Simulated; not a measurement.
# States layer by layer in Cr₂CF₂ MXene monolayer

The density of states of Cr₂CF₂ MXene monolayer, projected onto the atoms of each layer (PBE-D3(BJ), 18 × 18 k-points in the plane). Symbols along the top name the layers, the dashed line is the valence edge. The brightest or darkest 1 % of values share one colour.

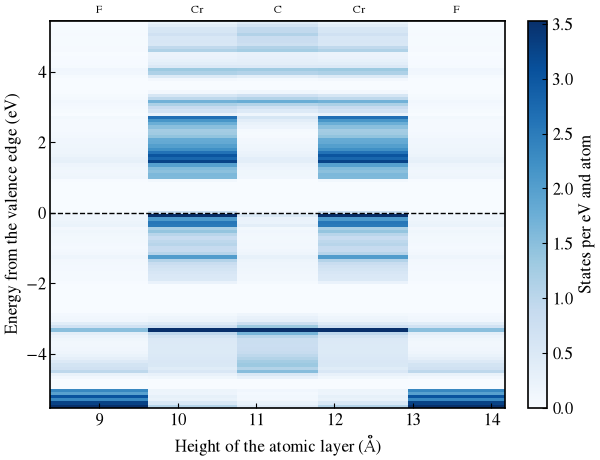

On this mesh of k-points the gap is 0.95 eV, and no layer has states in it. In the top 1 eV of the valence band the Cr layers at 10.2 and 12.3 Å have the most states per atom (1.64 per eV), in the lowest 1 eV of the conduction band the Cr layers at 10.2 and 12.3 Å (2.03). The sheet is a model: the run doesn't tell whether it can be made.

Values given without a source come from calculations.

The run (SCF, bands and DOS, PBE-D3(BJ), spin-polarised, Cr2CF2, 5 atoms, k-mesh 18×18×1, cutoff 420 eV) took 59 s on 2 threads of Arm Neoverse V2, shared host.
